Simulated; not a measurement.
# Zr3Ga2: a trial structure relaxed

Where does Zr3Ga2 go from the start given, Mg3P2 type (Pn-3m, No. 224)?

Program: an electronic-structure code. Level of theory: DFT PBE, scalar-relativistic, plane waves, PAW. These are calculated values, not measurements.

### 1 The system as given

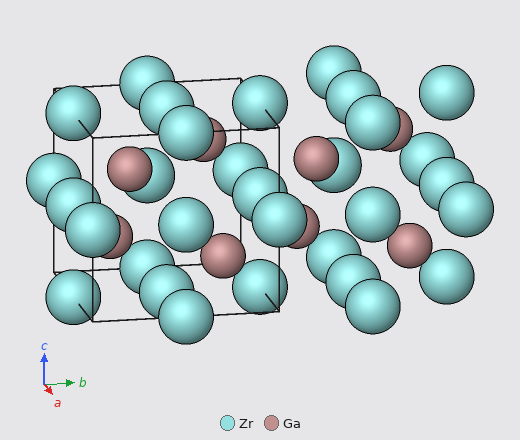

Start, viewed slightly off an axis; zirconium light teal, gallium pink. 1×2×1 cells are drawn. Atoms on the faces are drawn again on the opposite ones.

Coordinates:

```cif
data_structure
_symmetry_space_group_name_H-M 'P 1'
_symmetry_Int_Tables_number 1
_cell_length_a 5.9795
_cell_length_b 5.9795
_cell_length_c 5.9795
_cell_angle_alpha 90.000
_cell_angle_beta 90.000
_cell_angle_gamma 90.000
_cell_volume 213.79
loop_
_atom_site_label
_atom_site_type_symbol
_atom_site_fract_x
_atom_site_fract_y
_atom_site_fract_z
_atom_site_occupancy
Zr1 Zr 0.00000 0.50000 0.50000 1
Zr2 Zr 0.00000 0.50000 0.00000 1
Zr3 Zr 0.50000 0.00000 0.50000 1
Zr4 Zr 0.00000 0.00000 0.50000 1
Zr5 Zr 0.50000 0.00000 0.00000 1
Zr6 Zr 0.50000 0.50000 0.00000 1
Ga1 Ga 0.25000 0.25000 0.25000 1
Ga2 Ga 0.25000 0.75000 0.75000 1
Ga3 Ga 0.75000 0.75000 0.25000 1
Ga4 Ga 0.75000 0.25000 0.75000 1
```

This is candidate A: Mg3P2 type (Pn-3m, No. 224).

### 2 Quick check of gap, pressure and forces (candidate A)

The input, input.yaml:

```yaml
crystal:
  lattice:
    - [5.9794761887, 0.0, 0.0]
    - [0.0, 5.9794761887, 0.0]
    - [0.0, 0.0, 5.9794761887]
  atoms:
    - { symbol: Zr, position: [0.0, 0.5, 0.5] }
    - { symbol: Zr, position: [0.0, 0.5, 0.0] }
    - { symbol: Zr, position: [0.5, 0.0, 0.5] }
    - { symbol: Zr, position: [0.0, 0.0, 0.5] }
    - { symbol: Zr, position: [0.5, 0.0, 0.0] }
    - { symbol: Zr, position: [0.5, 0.5, 0.0] }
    - { symbol: Ga, position: [0.25, 0.25, 0.25] }
    - { symbol: Ga, position: [0.25, 0.75, 0.75] }
    - { symbol: Ga, position: [0.75, 0.75, 0.25] }
    - { symbol: Ga, position: [0.75, 0.25, 0.75] }
basis:
  ecutwfc: 420
kpoints:
  mp_grid: { grid: [4, 4, 4] }
hamiltonian:
  xc: pbe
scf:
  occupations: { method: gaussian, width: 0.1 }
  lower_state_search: "off"
output:
  forces: true
  stress: true
  eigenvalues: true
```

On the command line:

```bash
> dft run input.yaml --threads 1 --pin off --max-ram 2560MiB --backend cpu --events-out ev --progress --plain --runs-dir out
```

Log (excerpt; [...] marks lines left out):

```text
[...]
SCF converged after 8 iterations
Free energy (F): -40230.135460 eV
[...]
E sigma→0 (E₀):  -40230.100135 eV
Entropy (-TS):   -0.070650 eV (-7.065 meV/atom)
Fermi energy:    11.975468 eV
[...]
--- Forces (eV/Å), atoms counted from 1 ---
  atom   1  Zr     0.00000000    -0.00000000    -0.00000000
  atom   2  Zr     0.00000000    -0.00000000    -0.00000000
  atom   3  Zr     0.00000000     0.00000000     0.00000000
  atom   4  Zr    -0.00000000    -0.00000000     0.00000000
  atom   5  Zr     0.00000000     0.00000000     0.00000000
  atom   6  Zr     0.00000000    -0.00000000     0.00000000
  atom   7  Ga     0.00000000     0.00000000     0.00000000
  atom   8  Ga     0.00000000    -0.00000000     0.00000000
[...]
--- Stress (GPa, compression-positive) ---
       20.905176       0.000000       0.000000
       -0.000000      20.905176       0.000000
        0.000000       0.000000      20.905176
  P = ⅓ Tr σ = 20.9052 GPa (209.052 kbar)
--- Band table (eV; the first three rows and the last of 10) ---
[...]
```

It took 9 s on 1 thread of Intel Xeon Platinum 8375C at 2.90GHz (Ice Lake), shared host; peak memory 0.55 GiB.

Read-out: pressure 20.9 GPa, largest force 0.00 eV/Å, gap on this mesh none (metal). Stress or forces are large, so a loose relaxation on a coarse mesh comes first.

[end of part 1 of 4]
